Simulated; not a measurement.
**Molecular dynamics, with input and output: GaNH₅ClO (part 1 of 3)**

- system: GaNH₅ClO
- method: RKS LDA/def2-SVP

It belongs to a series of runs on one base structure; here: dynamics from the highest image of the converged band.

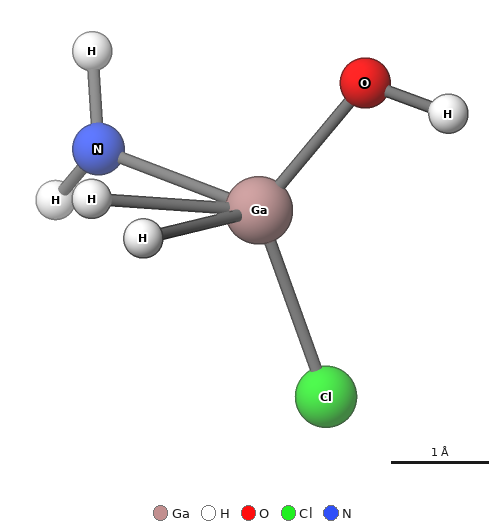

The starting structure (ball-and-stick view, seen at a tilt). Sticks mark near contacts. Bond lengths as drawn: Cl–Ga 2.14 Å, Ga–H 1.86 to 1.87 Å, Ga–N 1.91 Å, Ga–O 1.77 Å, H–N 1.03 Å and H–O 0.98 Å.

Input file:
```yaml
crystal:
  periodic: [false, false, false]
  atoms:
    - { symbol: Ga, position_ang: [-0.052218, 0.388092, -0.048591] }
    - { symbol: H, position_ang: [-0.230717, -0.128062, 1.741648] }
    - { symbol: O, position_ang: [1.600595, 0.050623, -0.58219] }
    - { symbol: H, position_ang: [1.678867, -0.788652, -1.072521] }
    - { symbol: Cl, position_ang: [-1.770348, -0.365178, -1.073293] }
    - { symbol: "N", position_ang: [-0.201283, 2.055409, 0.865432] }
    - { symbol: H, position_ang: [-1.04872, 2.622657, 0.720522] }
    - { symbol: H, position_ang: [0.629248, 2.666224, 0.850934] }
    - { symbol: H, position_ang: [-0.250424, 0.860086, 1.742859] }
basis:
  gaussian: { orbitals: def2-SVP }
hamiltonian:
  xc: lda
md:
  timestep: 0.5
  n_steps: 200
  ensemble: nve
  temperature: 300.0
  initial_velocities: maxwell_boltzmann
  seed: 8104
```

Machine: 2 threads of Intel Xeon (Sapphire Rapids), 32 GiB of memory available, shared host.

Launched with:
```bash
dft run input.yaml --threads 2 --pin off --max-ram 3072MiB --backend cpu --events-out ev --progress --plain --runs-dir out
```

What the program printed:
```
Engine: dft, x86_64-unknown-linux-gnu
Functional definition: SPW92
  exchange = slater_x
  correlation = pw_c
1155 factors; their error is unknown
mean field evaluation 1: about -68342.4990 eV, gradient 9.0e1 eV
mean field evaluation 2: about -68247.6020 eV, gradient 2.1e2 eV
mean field evaluation 4: about -68355.3649 eV, gradient 2.6e1 eV
mean field evaluation 8: about -68356.6597 eV, gradient 1.5e-1 eV
mean field evaluation 16: about -68356.6053 eV, gradient 4.1e-4 eV
mean field -68356.60528125 eV, -2512.0589103148 hartree, gradient 1.7e-5 eV, S^2 0.000000; 0 other end points of the search recorded, 0 dependent functions left out
the calculation of the forces begins
reference -68356.60531829 eV, -2512.0589116761 hartree; 34, 34 occupied and 69, 69 virtual orbitals, 1155 factors
md step     0: t =     0.00 fs  T =   300.0 K  F+E_penalty+E_count = -68356.60528125 eV  E_kin = 0.271446 eV  conserved = -68356.33383526 eV  (28 SCF iters)
these checks for a lower state are left out or cut short: starts, cluster_reference, orbital_swaps, neighbouring_geometries, increment
1155 factors; their error is unknown
mean field -68356.59837857 eV, -2512.0586566459 hartree, gradient 9.7e-6 eV, S^2 0.000000; 0 other end points of the search recorded, 0 dependent functions left out
the calculation of the forces begins
reference -68356.59841558 eV, -2512.0586580059 hartree; 34, 34 occupied and 69, 69 virtual orbitals, 1155 factors
md step     1: t =     0.50 fs  T =   292.5 K  F+E_penalty+E_count = -68356.59837857 eV  E_kin = 0.264647 eV  conserved = -68356.33373194 eV  (31 SCF iters)
[... from here on the SCF iterations and repeated set-up lines of each step are left out, up to the last step ...]
md step     2: t =     1.00 fs  T =   273.5 K  F+E_penalty+E_count = -68356.58076111 eV  E_kin = 0.247505 eV  conserved = -68356.33325595 eV  (31 SCF iters)
md step     3: t =     1.50 fs  T =   251.4 K  F+E_penalty+E_count = -68356.56006945 eV  E_kin = 0.227431 eV  conserved = -68356.33263820 eV  (31 SCF iters)
md step     4: t =     2.00 fs  T =   236.0 K  F+E_penalty+E_count = -68356.54585692 eV  E_kin = 0.213579 eV  conserved = -68356.33227752 eV  (31 SCF iters)
md step     5: t =     2.50 fs  T =   233.4 K  F+E_penalty+E_count = -68356.54363606 eV  E_kin = 0.211212 eV  conserved = -68356.33242404 eV  (31 SCF iters)
md step     6: t =     3.00 fs  T =   241.2 K  F+E_penalty+E_count = -68356.55121735 eV  E_kin = 0.218271 eV  conserved = -68356.33294599 eV  (31 SCF iters)
md step     7: t =     3.50 fs  T =   251.0 K  F+E_penalty+E_count = -68356.56061552 eV  E_kin = 0.227151 eV  conserved = -68356.33346419 eV  (31 SCF iters)
md step     8: t =     4.00 fs  T =   254.2 K  F+E_penalty+E_count = -68356.56364727 eV  E_kin = 0.229964 eV  conserved = -68356.33368351 eV  (31 SCF iters)
md step     9: t =     4.50 fs  T =   246.4 K  F+E_penalty+E_count = -68356.55650310 eV  E_kin = 0.222948 eV  conserved = -68356.33355544 eV  (31 SCF iters)
md step    10: t =     5.00 fs  T =   229.4 K  F+E_penalty+E_count = -68356.54074004 eV  E_kin = 0.207532 eV  conserved = -68356.33320772 eV  (31 SCF iters)
md step    11: t =     5.50 fs  T =   208.5 K  F+E_penalty+E_count = -68356.52149898 eV  E_kin = 0.188689 eV  conserved = -68356.33281017 eV  (31 SCF iters)
md step    12: t =     6.00 fs  T =   190.5 K  F+E_penalty+E_count = -68356.50489567 eV  E_kin = 0.172399 eV  conserved = -68356.33249641 eV  (31 SCF iters)
md step    13: t =     6.50 fs  T =   180.7 K  F+E_penalty+E_count = -68356.49584304 eV  E_kin = 0.163493 eV  conserved = -68356.33234991 eV  (31 SCF iters)
md step    14: t =     7.00 fs  T =   181.5 K  F+E_penalty+E_count = -68356.49664576 eV  E_kin = 0.164236 eV  conserved = -68356.33241018 eV  (31 SCF iters)
md step    15: t =     7.50 fs  T =   191.9 K  F+E_penalty+E_count = -68356.50634408 eV  E_kin = 0.173673 eV  conserved = -68356.33267147 eV  (31 SCF iters)
md step    16: t =     8.00 fs  T =   207.5 K  F+E_penalty+E_count = -68356.52085029 eV  E_kin = 0.187783 eV  conserved = -68356.33306766 eV  (31 SCF iters)
md step    17: t =     8.50 fs  T =   221.7 K  F+E_penalty+E_count = -68356.53408472 eV  E_kin = 0.200626 eV  conserved = -68356.33345853 eV  (30 SCF iters)
md step    18: t =     9.00 fs  T =   228.3 K  F+E_penalty+E_count = -68356.54024888 eV  E_kin = 0.206600 eV  conserved = -68356.33364888 eV  (28 SCF iters)
md step    19: t =     9.50 fs  T =   224.7 K  F+E_penalty+E_count = -68356.53682033 eV  E_kin = 0.203340 eV  conserved = -68356.33348081 eV  (30 SCF iters)
md step    20: t =    10.00 fs  T =   214.2 K  F+E_penalty+E_count = -68356.52680663 eV  E_kin = 0.193826 eV  conserved = -68356.33298062 eV  (30 SCF iters)
md step    21: t =    10.50 fs  T =   205.2 K  F+E_penalty+E_count = -68356.51810387 eV  E_kin = 0.185667 eV  conserved = -68356.33243653 eV  (30 SCF iters)
md step    22: t =    11.00 fs  T =   206.5 K  F+E_penalty+E_count = -68356.51904652 eV  E_kin = 0.186813 eV  conserved = -68356.33223398 eV  (30 SCF iters)
md step    23: t =    11.50 fs  T =   221.3 K  F+E_penalty+E_count = -68356.53271485 eV  E_kin = 0.200194 eV  conserved = -68356.33252118 eV  (30 SCF iters)
md step    24: t =    12.00 fs  T =   245.0 K  F+E_penalty+E_count = -68356.55476829 eV  E_kin = 0.221697 eV  conserved = -68356.33307091 eV  (30 SCF iters)
md step    25: t =    12.50 fs  T =   268.8 K  F+E_penalty+E_count = -68356.57673941 eV  E_kin = 0.243230 eV  conserved = -68356.33350953 eV  (30 SCF iters)
md step    26: t =    13.00 fs  T =   285.1 K  F+E_penalty+E_count = -68356.59159939 eV  E_kin = 0.257977 eV  conserved = -68356.33362244 eV  (30 SCF iters)
md step    27: t =    13.50 fs  T =   291.5 K  F+E_penalty+E_count = -68356.59716653 eV  E_kin = 0.263731 eV  conserved = -68356.33343525 eV  (29 SCF iters)
md step    28: t =    14.00 fs  T =   290.5 K  F+E_penalty+E_count = -68356.59596656 eV  E_kin = 0.262867 eV  conserved = -68356.33309981 eV  (30 SCF iters)
md step    29: t =    14.50 fs  T =   287.6 K  F+E_penalty+E_count = -68356.59302257 eV  E_kin = 0.260252 eV  conserved = -68356.33277041 eV  (30 SCF iters)
md step    30: t =    15.00 fs  T =   288.3 K  F+E_penalty+E_count = -68356.59344053 eV  E_kin = 0.260891 eV  conserved = -68356.33254930 eV  (30 SCF iters)
md step    31: t =    15.50 fs  T =   296.4 K  F+E_penalty+E_count = -68356.60070625 eV  E_kin = 0.268217 eV  conserved = -68356.33248882 eV  (30 SCF iters)
md step    32: t =    16.00 fs  T =   313.0 K  F+E_penalty+E_count = -68356.61577076 eV  E_kin = 0.283164 eV  conserved = -68356.33260670 eV  (30 SCF iters)
md step    33: t =    16.50 fs  T =   335.8 K  F+E_penalty+E_count = -68356.63675975 eV  E_kin = 0.303875 eV  conserved = -68356.33288518 eV  (30 SCF iters)
md step    34: t =    17.00 fs  T =   360.4 K  F+E_penalty+E_count = -68356.65931656 eV  E_kin = 0.326062 eV  conserved = -68356.33325429 eV  (30 SCF iters)
md step    35: t =    17.50 fs  T =   380.4 K  F+E_penalty+E_count = -68356.67781013 eV  E_kin = 0.344236 eV  conserved = -68356.33357448 eV  (30 SCF iters)
md step    36: t =    18.00 fs  T =   391.1 K  F+E_penalty+E_count = -68356.68757456 eV  E_kin = 0.353911 eV  conserved = -68356.33366381 eV  (30 SCF iters)
md step    37: t =    18.50 fs  T =   391.5 K  F+E_penalty+E_count = -68356.68765630 eV  E_kin = 0.354252 eV  conserved = -68356.33340453 eV  (28 SCF iters)
md step    38: t =    19.00 fs  T =   386.3 K  F+E_penalty+E_count = -68356.68240106 eV  E_kin = 0.349509 eV  conserved = -68356.33289200 eV  (29 SCF iters)
md step    39: t =    19.50 fs  T =   383.9 K  F+E_penalty+E_count = -68356.67979022 eV  E_kin = 0.347332 eV  conserved = -68356.33245801 eV  (29 SCF iters)
md step    40: t =    20.00 fs  T =   391.2 K  F+E_penalty+E_count = -68356.68642108 eV  E_kin = 0.353987 eV  conserved = -68356.33243420 eV  (29 SCF iters)
md step    41: t =    20.50 fs  T =   408.7 K  F+E_penalty+E_count = -68356.70265972 eV  E_kin = 0.369821 eV  conserved = -68356.33283862 eV  (28 SCF iters)
md step    42: t =    21.00 fs  T =   429.9 K  F+E_penalty+E_count = -68356.72237251 eV  E_kin = 0.389012 eV  conserved = -68356.33336063 eV  (29 SCF iters)
md step    43: t =    21.50 fs  T =   446.3 K  F+E_penalty+E_count = -68356.73744855 eV  E_kin = 0.403787 eV  conserved = -68356.33366189 eV  (29 SCF iters)
md step    44: t =    22.00 fs  T =   452.3 K  F+E_penalty+E_count = -68356.74290487 eV  E_kin = 0.409281 eV  conserved = -68356.33362415 eV  (30 SCF iters)
md step    45: t =    22.50 fs  T =   448.2 K  F+E_penalty+E_count = -68356.73888952 eV  E_kin = 0.405546 eV  conserved = -68356.33334336 eV  (31 SCF iters)
md step    46: t =    23.00 fs  T =   438.1 K  F+E_penalty+E_count = -68356.72943069 eV  E_kin = 0.396440 eV  conserved = -68356.33299067 eV  (31 SCF iters)
md step    47: t =    23.50 fs  T =   427.9 K  F+E_penalty+E_count = -68356.71987192 eV  E_kin = 0.387166 eV  conserved = -68356.33270550 eV  (31 SCF iters)
md step    48: t =    24.00 fs  T =   422.3 K  F+E_penalty+E_count = -68356.71464573 eV  E_kin = 0.382080 eV  conserved = -68356.33256527 eV  (31 SCF iters)
md step    49: t =    24.50 fs  T =   423.7 K  F+E_penalty+E_count = -68356.71595917 eV  E_kin = 0.383362 eV  conserved = -68356.33259716 eV  (31 SCF iters)
md step    50: t =    25.00 fs  T =   431.6 K  F+E_penalty+E_count = -68356.72330067 eV  E_kin = 0.390508 eV  conserved = -68356.33279265 eV  (31 SCF iters)
md step    51: t =    25.50 fs  T =   442.6 K  F+E_penalty+E_count = -68356.73358329 eV  E_kin = 0.400476 eV  conserved = -68356.33310693 eV  (31 SCF iters)
md step    52: t =    26.00 fs  T =   451.5 K  F+E_penalty+E_count = -68356.74193554 eV  E_kin = 0.408492 eV  conserved = -68356.33344336 eV  (31 SCF iters)
md step    53: t =    26.50 fs  T =   452.8 K  F+E_penalty+E_count = -68356.74331788 eV  E_kin = 0.409669 eV  conserved = -68356.33364895 eV  (31 SCF iters)
md step    54: t =    27.00 fs  T =   443.6 K  F+E_penalty+E_count = -68356.73492762 eV  E_kin = 0.401363 eV  conserved = -68356.33356426 eV  (31 SCF iters)
md step    55: t =    27.50 fs  T =   425.9 K  F+E_penalty+E_count = -68356.71852594 eV  E_kin = 0.385376 eV  conserved = -68356.33314991 eV  (31 SCF iters)
md step    56: t =    28.00 fs  T =   406.9 K  F+E_penalty+E_count = -68356.70078969 eV  E_kin = 0.368182 eV  conserved = -68356.33260744 eV  (28 SCF iters)
md step    57: t =    28.50 fs  T =   395.4 K  F+E_penalty+E_count = -68356.69009012 eV  E_kin = 0.357782 eV  conserved = -68356.33230838 eV  (30 SCF iters)
md step    58: t =    29.00 fs  T =   396.2 K  F+E_penalty+E_count = -68356.69095898 eV  E_kin = 0.358471 eV  conserved = -68356.33248752 eV  (31 SCF iters)
md step    59: t =    29.50 fs  T =   406.3 K  F+E_penalty+E_count = -68356.70067903 eV  E_kin = 0.367671 eV  conserved = -68356.33300775 eV  (31 SCF iters)
md step    60: t =    30.00 fs  T =   417.5 K  F+E_penalty+E_count = -68356.71128086 eV  E_kin = 0.377787 eV  conserved = -68356.33349400 eV  (31 SCF iters)
md step    61: t =    30.50 fs  T =   421.5 K  F+E_penalty+E_count = -68356.71507477 eV  E_kin = 0.381409 eV  conserved = -68356.33366561 eV  (31 SCF iters)
md step    62: t =    31.00 fs  T =   415.0 K  F+E_penalty+E_count = -68356.70898992 eV  E_kin = 0.375494 eV  conserved = -68356.33349599 eV  (31 SCF iters)
md step    63: t =    31.50 fs  T =   400.2 K  F+E_penalty+E_count = -68356.69522906 eV  E_kin = 0.362097 eV  conserved = -68356.33313240 eV  (31 SCF iters)
md step    64: t =    32.00 fs  T =   382.9 K  F+E_penalty+E_count = -68356.67918045 eV  E_kin = 0.346427 eV  conserved = -68356.33275394 eV  (31 SCF iters)
md step    65: t =    32.50 fs  T =   369.3 K  F+E_penalty+E_count = -68356.66665381 eV  E_kin = 0.334162 eV  conserved = -68356.33249190 eV  (31 SCF iters)
md step    66: t =    33.00 fs  T =   364.0 K  F+E_penalty+E_count = -68356.66174639 eV  E_kin = 0.329333 eV  conserved = -68356.33241366 eV  (31 SCF iters)
md step    67: t =    33.50 fs  T =   368.2 K  F+E_penalty+E_count = -68356.66568577 eV  E_kin = 0.333151 eV  conserved = -68356.33253461 eV  (31 SCF iters)
md step    68: t =    34.00 fs  T =   379.9 K  F+E_penalty+E_count = -68356.67655119 eV  E_kin = 0.343726 eV  conserved = -68356.33282478 eV  (31 SCF iters)
md step    69: t =    34.50 fs  T =   394.1 K  F+E_penalty+E_count = -68356.68978412 eV  E_kin = 0.356580 eV  conserved = -68356.33320421 eV  (30 SCF iters)
md step    70: t =    35.00 fs  T =   404.5 K  F+E_penalty+E_count = -68356.69953269 eV  E_kin = 0.365996 eV  conserved = -68356.33353690 eV  (31 SCF iters)
md step    71: t =    35.50 fs  T =   405.8 K  F+E_penalty+E_count = -68356.70085777 eV  E_kin = 0.367208 eV  conserved = -68356.33364956 eV  (31 SCF iters)
md step    72: t =    36.00 fs  T =   396.7 K  F+E_penalty+E_count = -68356.69239144 eV  E_kin = 0.358976 eV  conserved = -68356.33341540 eV  (30 SCF iters)
md step    73: t =    36.50 fs  T =   381.5 K  F+E_penalty+E_count = -68356.67811068 eV  E_kin = 0.345221 eV  conserved = -68356.33288935 eV  (30 SCF iters)
md step    74: t =    37.00 fs  T =   369.0 K  F+E_penalty+E_count = -68356.66626715 eV  E_kin = 0.333896 eV  conserved = -68356.33237085 eV  (30 SCF iters)
md step    75: t =    37.50 fs  T =   367.5 K  F+E_penalty+E_count = -68356.66477496 eV  E_kin = 0.332543 eV  conserved = -68356.33223191 eV  (28 SCF iters)
md step    76: t =    38.00 fs  T =   379.2 K  F+E_penalty+E_count = -68356.67573064 eV  E_kin = 0.343141 eV  conserved = -68356.33258931 eV  (30 SCF iters)
md step    77: t =    38.50 fs  T =   398.5 K  F+E_penalty+E_count = -68356.69372504 eV  E_kin = 0.360540 eV  conserved = -68356.33318502 eV  (30 SCF iters)
md step    78: t =    39.00 fs  T =   415.5 K  F+E_penalty+E_count = -68356.70960792 eV  E_kin = 0.375979 eV  conserved = -68356.33362874 eV  (30 SCF iters)
md step    79: t =    39.50 fs  T =   422.9 K  F+E_penalty+E_count = -68356.71631306 eV  E_kin = 0.382608 eV  conserved = -68356.33370478 eV  (30 SCF iters)
md step    80: t =    40.00 fs  T =   418.7 K  F+E_penalty+E_count = -68356.71228638 eV  E_kin = 0.378837 eV  conserved = -68356.33344924 eV  (30 SCF iters)
md step    81: t =    40.50 fs  T =   406.9 K  F+E_penalty+E_count = -68356.70116783 eV  E_kin = 0.368132 eV  conserved = -68356.33303589 eV  (30 SCF iters)
md step    82: t =    41.00 fs  T =   394.1 K  F+E_penalty+E_count = -68356.68923005 eV  E_kin = 0.356583 eV  conserved = -68356.33264721 eV  (30 SCF iters)
md step    83: t =    41.50 fs  T =   386.9 K  F+E_penalty+E_count = -68356.68251690 eV  E_kin = 0.350106 eV  conserved = -68356.33241068 eV  (30 SCF iters)
md step    84: t =    42.00 fs  T =   389.4 K  F+E_penalty+E_count = -68356.68474948 eV  E_kin = 0.352361 eV  conserved = -68356.33238884 eV  (30 SCF iters)
md step    85: t =    42.50 fs  T =   401.9 K  F+E_penalty+E_count = -68356.69626010 eV  E_kin = 0.363673 eV  conserved = -68356.33258662 eV  (30 SCF iters)
md step    86: t =    43.00 fs  T =   421.0 K  F+E_penalty+E_count = -68356.71390368 eV  E_kin = 0.380950 eV  conserved = -68356.33295354 eV  (30 SCF iters)
md step    87: t =    43.50 fs  T =   440.5 K  F+E_penalty+E_count = -68356.73191199 eV  E_kin = 0.398532 eV  conserved = -68356.33338015 eV  (30 SCF iters)
md step    88: t =    44.00 fs  T =   453.1 K  F+E_penalty+E_count = -68356.74371316 eV  E_kin = 0.410013 eV  conserved = -68356.33370008 eV  (30 SCF iters)
md step    89: t =    44.50 fs  T =   454.1 K  F+E_penalty+E_count = -68356.74458693 eV  E_kin = 0.410855 eV  conserved = -68356.33373168 eV  (30 SCF iters)
md step    90: t =    45.00 fs  T =   443.2 K  F+E_penalty+E_count = -68356.73441791 eV  E_kin = 0.401035 eV  conserved = -68356.33338305 eV  (30 SCF iters)
md step    91: t =    45.50 fs  T =   426.7 K  F+E_penalty+E_count = -68356.71890274 eV  E_kin = 0.386119 eV  conserved = -68356.33278361 eV  (30 SCF iters)
md step    92: t =    46.00 fs  T =   414.5 K  F+E_penalty+E_count = -68356.70736525 eV  E_kin = 0.375073 eV  conserved = -68356.33229269 eV  (30 SCF iters)
md step    93: t =    46.50 fs  T =   414.5 K  F+E_penalty+E_count = -68356.70729591 eV  E_kin = 0.375035 eV  conserved = -68356.33226111 eV  (29 SCF iters)
md step    94: t =    47.00 fs  T =   427.1 K  F+E_penalty+E_count = -68356.71919205 eV  E_kin = 0.386476 eV  conserved = -68356.33271630 eV  (28 SCF iters)
md step    95: t =    47.50 fs  T =   445.2 K  F+E_penalty+E_count = -68356.73615884 eV  E_kin = 0.402827 eV  conserved = -68356.33333221 eV  (29 SCF iters)
md step    96: t =    48.00 fs  T =   458.6 K  F+E_penalty+E_count = -68356.74869042 eV  E_kin = 0.414966 eV  conserved = -68356.33372437 eV  (30 SCF iters)
md step    97: t =    48.50 fs  T =   460.6 K  F+E_penalty+E_count = -68356.75046592 eV  E_kin = 0.416741 eV  conserved = -68356.33372526 eV  (30 SCF iters)
md step    98: t =    49.00 fs  T =   450.6 K  F+E_penalty+E_count = -68356.74109127 eV  E_kin = 0.407680 eV  conserved = -68356.33341089 eV  (29 SCF iters)
md step    99: t =    49.50 fs  T =   433.4 K  F+E_penalty+E_count = -68356.72515785 eV  E_kin = 0.392188 eV  conserved = -68356.33297023 eV  (30 SCF iters)
md step   100: t =    50.00 fs  T =   416.5 K  F+E_penalty+E_count = -68356.70940955 eV  E_kin = 0.376825 eV  conserved = -68356.33258427 eV  (30 SCF iters)
md step   101: t =    50.50 fs  T =   406.2 K  F+E_penalty+E_count = -68356.69987854 eV  E_kin = 0.367506 eV  conserved = -68356.33237228 eV  (30 SCF iters)
md step   102: t =    51.00 fs  T =   406.2 K  F+E_penalty+E_count = -68356.69991355 eV  E_kin = 0.367527 eV  conserved = -68356.33238654 eV  (30 SCF iters)
md step   103: t =    51.50 fs  T =   416.3 K  F+E_penalty+E_count = -68356.70928629 eV  E_kin = 0.376667 eV  conserved = -68356.33261965 eV  (30 SCF iters)
md step   104: t =    52.00 fs  T =   432.5 K  F+E_penalty+E_count = -68356.72430992 eV  E_kin = 0.391303 eV  conserved = -68356.33300733 eV  (30 SCF iters)
md step   105: t =    52.50 fs  T =   448.2 K  F+E_penalty+E_count = -68356.73892707 eV  E_kin = 0.405502 eV  conserved = -68356.33342529 eV  (29 SCF iters)
md step   106: t =    53.00 fs  T =   456.5 K  F+E_penalty+E_count = -68356.74675917 eV  E_kin = 0.413062 eV  conserved = -68356.33369741 eV  (30 SCF iters)
```

Cost: the LDA/def2-SVP dynamics run behind this (9 atoms in its input) needed 2.5 min (wall time) on 2 threads of Intel Xeon Platinum 8488C (Sapphire Rapids). The machine was shared, and the program was a development build.
